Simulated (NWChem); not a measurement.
Property calculation of BNH3F (part 1 of 2)

The run: property calculation of BNH3F, SMILES NBF. Method and program: CAM-B3LYP/6-31G*, RKS (NWChem 7.3.0).

The geometry comes from this level: PBE0-D4/def2-TZVP.

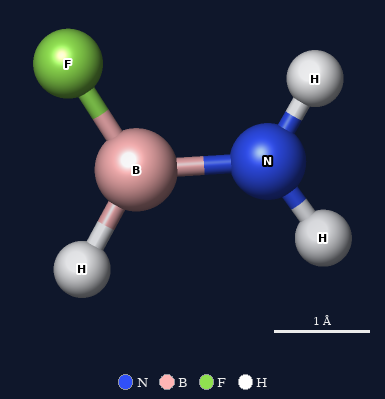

Fig. 1: The structure (ball-and-stick view, seen on its broad side). Bond lengths as drawn: B–F 1.34 Å, B–H 1.20 Å, B–N 1.39 Å and H–N 1.00 to 1.01 Å.

Results in brief:

```csv
quantity,value
outcome,converged
total energy,−181.272360 hartree
basis functions,48
dipole moment,2.39 D
hardware,"1 thread of Intel Xeon (Granite Rapids), 16 GiB of memory available, shared host"
wall time,9.6 s
peak memory,0.11 GiB
```

Input:
```
start bfh3n
title "BFH3N CAM-B3LYP"
memory stack 880 mb heap 220 mb global 1100 mb
charge 0

geometry units angstrom noautosym nocenter noautoz
 N     -0.426400     0.101100    -0.582100
 B      0.415700    -0.151700     0.493800
 F      0.446700     0.710400     1.515900
 H     -0.487800    -0.513300    -1.373400
 H     -1.022000     0.910700    -0.632200
 H      1.115700    -1.121200     0.531800
end

basis spherical bse
 * library 6-31G*
end

dft
 xc xcamb88 1.00 lyp 0.81 vwn_5 0.19 hfexch 1.00
 cam 0.33 cam_alpha 0.19 cam_beta 0.46
 mult 1
 grid fine
 convergence energy 1e-10
 direct
 maxiter 100
 mulliken
 noprint "final vectors analysis"
end

property
 dipole
 quadrupole
 mulliken
end

task dft property
```

Command:
```bash
nwchem bfh3n.nw > bfh3n.out
```

Log:
```
Northwest Computational Chemistry Package (NWChem) 7.3.0
             --------------------------------------------------------

           Job information
           ---------------

    nwchem branch   = 7.3.0
    use scalapack   = T
    input           = bfh3n.nw
    prefix          = bfh3n.
    data base       = ./bfh3n.db
    status          = startup
    nproc           =        1

           Memory information
           ------------------

    heap     =     28835838 doubles =      220.0 Mbytes
    stack    =    115343355 doubles =      880.0 Mbytes
    global   =    144179200 doubles =     1100.0 Mbytes (distinct from heap & stack)
    total    =    288358393 doubles =     2200.0 Mbytes
    verify   = yes
    hardfail = no

           Directory information
           ---------------------

  0 permanent = .
  0 scratch   = .

                                NWChem Input Module
                                -------------------

                                  BFH3N CAM-B3LYP
                                  ---------------

 Scaling coordinates for geometry "geometry" by  1.889725989
 (inverse scale =  0.529177249)

                             Geometry "geometry" -> ""
                             -------------------------

 Output coordinates in angstroms (scale by  1.889725989 to convert to a.u.)

  No.       Tag          Charge          X              Y              Z
 ---- ---------------- ---------- -------------- -------------- --------------
    1 N                    7.0000    -0.42640000     0.10110000    -0.58210000
    2 B                    5.0000     0.41570000    -0.15170000     0.49380000
    3 F                    9.0000     0.44670000     0.71040000     1.51590000
    4 H                    1.0000    -0.48780000    -0.51330000    -1.37340000
    5 H                    1.0000    -1.02200000     0.91070000    -0.63220000
    6 H                    1.0000     1.11570000    -1.12120000     0.53180000

      Atomic Mass
      -----------

      N                 14.003070
      B                 11.009310
      F                 18.998400
      H                  1.007825

 Effective nuclear repulsion energy (a.u.)      65.1806270907

            Nuclear Dipole moment (a.u.)
            ----------------------------
        X                 Y               Z
 ---------------- ---------------- ----------------
     5.1398657163    10.6183703298    19.9623094530

            XYZ format geometry
            -------------------
     6
 geometry
 N                    -0.42640000     0.10110000    -0.58210000
 B                     0.41570000    -0.15170000     0.49380000
 F                     0.44670000     0.71040000     1.51590000
 H                    -0.48780000    -0.51330000    -1.37340000
 H                    -1.02200000     0.91070000    -0.63220000
 H                     1.11570000    -1.12120000     0.53180000

 ==============================================================================
                                internuclear distances
 ------------------------------------------------------------------------------
       center one      |      center two      | atomic units |  angstroms
 ------------------------------------------------------------------------------
    2 B                |   1 N                |     2.62570  |     1.38946
    3 F                |   2 B                |     2.52748  |     1.33748
    4 H                |   1 N                |     1.89672  |     1.00370
    5 H                |   1 N                |     1.90169  |     1.00633
    6 H                |   2 B                |     2.26087  |     1.19640
 ------------------------------------------------------------------------------
                         number of included internuclear distances:          5
 ==============================================================================

 ==============================================================================
                                 internuclear angles
 ------------------------------------------------------------------------------
        center 1       |       center 2       |       center 3       |  degrees
 ------------------------------------------------------------------------------
    2 B                |   1 N                |   4 H                |   122.42
    2 B                |   1 N                |   5 H                |   122.93
    4 H                |   1 N                |   5 H                |   114.65
    1 N                |   2 B                |   3 F                |   119.24
    1 N                |   2 B                |   6 H                |   121.78
    3 F                |   2 B                |   6 H                |   118.98
 ------------------------------------------------------------------------------
                            number of included internuclear angles:          6
 ==============================================================================

 Summary of "ao basis" -> "" (spherical)
 ------------------------------------------------------------------------------
       Tag                 Description            Shells   Functions and Types
 ---------------- ------------------------------  ------  ---------------------
 *                           6-31G*                   on all atoms

                              NWChem Property Module
                              ----------------------

                                  BFH3N CAM-B3LYP

  itol2e modified to match energy
  convergence criterion.

                                 NWChem DFT Module
                                 -----------------

                                  BFH3N CAM-B3LYP

                      Basis "ao basis" -> "ao basis" (spherical)
                      -----
  [basis functions not shown]

 Summary of "ao basis" -> "ao basis" (spherical)
 ------------------------------------------------------------------------------
       Tag                 Description            Shells   Functions and Types
 ---------------- ------------------------------  ------  ---------------------
 N                           6-31G*                  6       14   3s2p1d
 B                           6-31G*                  6       14   3s2p1d
 F                           6-31G*                  6       14   3s2p1d
 H                           6-31G*                  2        2   2s

 Summary of "ao basis" -> "ao basis" (spherical)
 ------------------------------------------------------------------------------
       Tag                 Description            Shells   Functions and Types
 ---------------- ------------------------------  ------  ---------------------
 N                           6-31G*                  6       14   3s2p1d
 B                           6-31G*                  6       14   3s2p1d
 F                           6-31G*                  6       14   3s2p1d
 H                           6-31G*                  2        2   2s

  int_init: cando_txs set to always be  F
  Caching 1-el integrals
  tol_rho modified to match energy
  convergence criterion.

            General Information
            -------------------
          SCF calculation type: DFT
          Wavefunction type:  closed shell.
          No. of atoms     :     6
          No. of electrons :    24
           Alpha electrons :    12
            Beta electrons :    12
          Charge           :     0
          Spin multiplicity:     1
          Use of symmetry is: off; symmetry adaption is: off
          Maximum number of iterations: 100
          This is a Direct SCF calculation.
          AO basis - number of functions:    48
                     number of shells:    24
          Convergence on energy requested:  1.00D-10
          Convergence on density requested:  1.00D-05
          Convergence on gradient requested:  5.00D-04

              XC Information
              --------------
                     Hartree-Fock (Exact) Exchange  1.000
                   CAM-Becke88 Exchange Functional  1.000
                      VWN V Correlation Functional  0.190 local
              Lee-Yang-Parr Correlation Functional  0.810

           Range-Separation Parameters
           ---------------------------
           Alpha           :  0.19
           Beta            :  0.46
           Gamma           :  0.33
           Short-Range HF  :     F

             Grid Information
             ----------------
          Grid used for XC integration:  fine
          Radial quadrature: Mura-Knowles
          Angular quadrature: Lebedev.
          Tag              B.-S. Rad. Rad. Pts. Rad. Cut. Ang. Pts.
          ---              ---------- --------- --------- ---------
          N                   0.65       70           7.0       590
          B                   0.85       70           7.0       590
          F                   0.50       70           9.0       590
          H                   0.35       60           9.0       590
          Grid pruning is: on
          Number of quadrature shells:   390
          Spatial weights used:  Erf1

          Convergence Information
          -----------------------
          Convergence aids based upon iterative change in
          total energy or number of iterations.
          Levelshifting, if invoked, occurs when the
          HOMO/LUMO gap drops below (HL_TOL):  1.00D-02
          DIIS, if invoked, will attempt to extrapolate
          using up to (NFOCK): 10 stored Fock matrices.

                    Damping( 0%)  Levelshifting(0.5)       DIIS
                  --------------- ------------------- ---------------
          dE  on:    start            ASAP                start
          dE off:    2 iters        100 iters           100 iters
```
